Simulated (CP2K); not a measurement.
**CH8Si2 (SMILES [SiH3]C[SiH3]): AM1**

What is the vertical singlet–triplet gap of CH8Si2 at AM1? 

Program for the calculation: CP2K 2026.2.

7 further runs of the same task are left out: 2 that didn't finish, 5 set aside as unsound or not needed.

### 1 The molecule

The species is CH8Si2 (11 atoms), meant as a singlet with charge 0. As SMILES, `[SiH3]C[SiH3]`. The shape is that of a PBE0-D4/def2-TZVP optimisation.

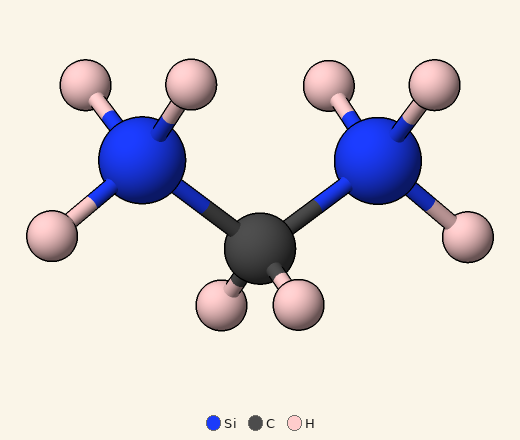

Viewed from a chosen angle; silicon blue, carbon dark grey, hydrogen pink.

### 2 The energy at AM1

qs.inp

```
&GLOBAL
    PROJECT qs
    RUN_TYPE ENERGY
    PRINT_LEVEL MEDIUM
&END GLOBAL

&FORCE_EVAL
    METHOD QS
    &DFT
        CHARGE 0
        MULTIPLICITY 1
        &QS
            METHOD AM1
            EPS_DEFAULT 1.0E-10
            &SE
                &COULOMB
                    CUTOFF [angstrom] 50
                    RC_RANGE [angstrom] 0
                &END COULOMB
                &EXCHANGE
                    CUTOFF [angstrom] 50
                    RC_RANGE [angstrom] 0
                &END EXCHANGE
            &END SE
        &END QS
        &POISSON
            PERIODIC NONE
            POISSON_SOLVER ANALYTIC
        &END POISSON
        &SCF
            SCF_GUESS ATOMIC
            EPS_SCF 1.0E-07
            MAX_SCF 80
            &DIAGONALIZATION
                ALGORITHM STANDARD
            &END DIAGONALIZATION
            &MIXING
                METHOD DIRECT_P_MIXING
                ALPHA 0.4
            &END MIXING
        &END SCF
        &PRINT
            &MOMENTS
                PERIODIC F
                REFERENCE COM
                MAX_MOMENT 1
            &END MOMENTS
            &MO ON
                ENERGIES T
                OCCUPATION_NUMBERS T
                NDIGITS 6
                &EACH
                    QS_SCF 0
                &END EACH
                ADD_LAST NUMERIC
            &END MO
            &HIRSHFELD OFF
            &END HIRSHFELD
        &END PRINT
    &END DFT
    &SUBSYS
        &CELL
            ABC [angstrom] 20.7 20.1 19.4
            PERIODIC NONE
        &END CELL
        &COORD
            Si     9.267890    11.044950     9.059095
            C     10.140530     9.388790     9.038165
            Si    11.762050     9.357890     9.973345
            H      7.991070    10.987030     8.297265
            H     10.133360    12.089150     8.448195
            H      8.963080    11.447040    10.458375
            H      9.472770     8.632610     9.464485
            H     10.327430     9.101400     7.997985
            H     11.537520     9.705860    11.402015
            H     12.708930    10.346950     9.392155
            H     12.390930     8.010850     9.910215
        &END COORD
    &END SUBSYS
&END FORCE_EVAL
```

Command:

```sh
$ OMP_NUM_THREADS=1 cp2k.psmp -i qs.inp -o qs.out
```

Output:

```text
CP2K| version string:                                       CP2K version 2026.2
[...]
 GLOBAL| Method name                                                        CP2K
[...]
 GLOBAL| Run type                                                         ENERGY
[...]
                             - Atoms:                                         11
[...]
                             - Spherical basis functions:                     20
[...]
 Number of electrons:                                                         20
[...]
     1 P_Mix/Diag. 0.40E+00    0.0     0.82347142       -10.4100300294 -1.04E+01
[...]
    18 DIIS/Diag.  0.22E-07    0.0     0.00000007       -14.9033664057 -3.55E-14
  *** SCF run converged in    18 steps ***
  Core-core repulsion energy [eV]:                            944.10930997223386
  Core Hamiltonian energy [eV]:                              -570.91336984548650
  Two-electron integral energy [eV]:                        -1557.47432829665377
  Electronic energy [eV]:                                   -1349.65053399381350
  Total energy [eV]:                                         -405.54122402157958
  Atomic reference energy [eV]:                               404.87650599913655
  Heat of formation [kcal/mol]:                               -15.32876296576773
[...]
 SE_DIPOLE| Moment [Debye]          0.17438403       0.37847009       0.22258173
 SE_DIPOLE| Derivative [a.u.]       0.00000000       0.00000000       0.00000000
 ENERGY| Total FORCE_EVAL ( QS ) energy [hartree]            -14.903366405743039
[...]
```

It took 0.18 s on 1 thread of Arm Neoverse V2, shared host.

### 3 The triplet

mol.inp

```
&FORCE_EVAL
  METHOD Quickstep
  &DFT
    CHARGE 0
    MULTIPLICITY 3
    LSD T
    ! Quickstep
    &QS
      METHOD AM1
      EPS_DEFAULT 1.0E-10
      &SE
        &COULOMB
          CUTOFF [angstrom] 50
          RC_RANGE [angstrom] 0
        &END COULOMB
        &EXCHANGE
          CUTOFF [angstrom] 50
          RC_RANGE [angstrom] 0
        &END EXCHANGE
      &END SE
    &END QS
    ! isolated system
    &POISSON
      PERIODIC NONE
      POISSON_SOLVER ANALYTIC
    &END POISSON
    &SCF
      SCF_GUESS ATOMIC
      EPS_SCF 1.0E-07
      MAX_SCF 40
      &OT ON
        MINIMIZER CG
        PRECONDITIONER FULL_SINGLE_INVERSE
      &END OT
      &OUTER_SCF
        EPS_SCF 1.0E-07
        MAX_SCF 10
      &END OUTER_SCF
    &END SCF
    ! extra output
    &PRINT
      &MOMENTS
        PERIODIC F
        REFERENCE COM
        MAX_MOMENT 1
      &END MOMENTS
      &MO_CUBES
        NLUMO 3
        NHOMO -1
        WRITE_CUBE F
      &END MO_CUBES
      &HIRSHFELD OFF
      &END HIRSHFELD
    &END PRINT
  &END DFT
  ! structure
  &SUBSYS
    ! vacuum box
    &CELL
      ABC [angstrom] 20.7 20.1 19.4
      PERIODIC NONE
    &END CELL
    &COORD
      Si     9.267890    11.044950     9.059095
      C     10.140530     9.388790     9.038165
      Si    11.762050     9.357890     9.973345
      H      7.991070    10.987030     8.297265
      H     10.133360    12.089150     8.448195
      H      8.963080    11.447040    10.458375
      H      9.472770     8.632610     9.464485
      H     10.327430     9.101400     7.997985
      H     11.537520     9.705860    11.402015
      H     12.708930    10.346950     9.392155
      H     12.390930     8.010850     9.910215
    &END COORD
  &END SUBSYS
&END FORCE_EVAL

&GLOBAL
  PROJECT_NAME mol
  RUN_TYPE ENERGY
  PRINT_LEVEL MEDIUM
&END GLOBAL
```

Command:

```sh
$ OMP_NUM_THREADS=1 cp2k.psmp -i mol.inp -o mol.out
```

Output:

```text
CP2K| version string:                                       CP2K version 2026.2
[...]
 GLOBAL| Method name                                                        CP2K
[...]
 GLOBAL| Run type                                                         ENERGY
[...]
                             - Atoms:                                         11
[...]
                             - Spherical basis functions:                     20
[...]
 Number of electrons:                                                         11
[...]
     1 OT CG       0.80E-01    0.0     0.14085204       -11.1599041812 -1.12E+01
[...]
    17 OT CG       0.56E+00    0.0     0.00000005       -14.7366399110 -1.16E-12
  *** SCF run converged in    17 steps ***
  Core-core repulsion energy [eV]:                            944.10930997223386
  Core Hamiltonian energy [eV]:                              -569.05646112036823
  Two-electron integral energy [eV]:                        -1552.11442844949511
  Electronic energy [eV]:                                   -1345.11367534511578
  Total energy [eV]:                                         -401.00436537288198
  Atomic reference energy [eV]:                               404.87650599913655
  Heat of formation [kcal/mol]:                                89.29369119830561
[...]
 SE_DIPOLE| Moment [Debye]          0.00568287       0.58261431       0.18947145
 SE_DIPOLE| Derivative [a.u.]       0.00000000       0.00000000       0.00000000
 *** WARNING in qs_scf_post_se.F:140 :: Printing of MO cube files not ***
 *** implemented for Semi-Empirical method.                           ***
 ENERGY| Total FORCE_EVAL ( QS ) energy [hartree]            -14.736639910956391
[...]
```

Run time: 0.99 s. Hardware: 1 thread of Arm Neoverse V2, shared host.

### 4 Results

At AM1:

| quantity | value |
| --- | --- |
| singlet: total energy | -14.90337 Eh |
| singlet: dipole moment | 0.47 D |
| singlet: HOMO energy | -11.20 eV |
| singlet: heat of formation | -15.3 kcal/mol |
| triplet: total energy | -14.73664 Eh |
| triplet: dipole moment | 0.61 D |
| triplet: heat of formation | 89.3 kcal/mol |
| vertical energy of the triplet above the singlet | 4.537 eV |

What this shows: At this shape the triplet lies 4.54 eV (438 kJ/mol) above the singlet.
